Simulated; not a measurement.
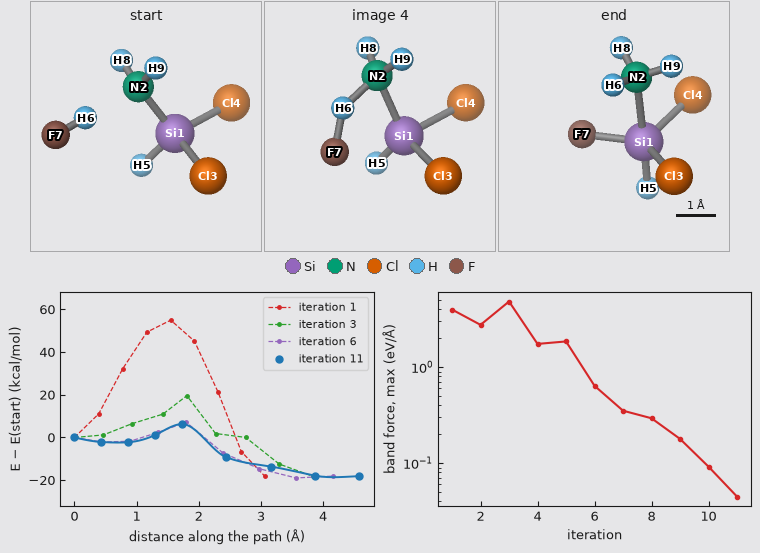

A search for the minimum-energy path of SiNH4Cl2F by the nudged elastic band. Images are numbered from 0 (start) to 8 (end). The plot follows the band through its iterations. The picture is a ball-and-stick view, seen at a tilt.

All numbers below come from RKS revPBE-D4/def2-SVP. Run with 7 movable images; climbing image.

Question: How did the profile develop, and is the result final?

Answer: The run is converged, with reservations. The band converged in 11 iterations. The largest component of the band force went from 4 to 0.045 eV/Å. The climbing image converged on the top of the path. The largest force component is 0.70 eV/Å at the start and 1.17 eV/Å at the end; unless such forces sit on atoms held in place, that end is no minimum, and the barrier measured from it can be far off. The first iteration put the highest image at 55.0 kcal/mol. The highest point, image 4, lies 6.3 kcal/mol above the start and 24.4 kcal/mol above the end; the end is at −18.1 kcal/mol relative to the start.

The run took 61 s on 8 threads of Arm Neoverse V1, with other jobs on the host.
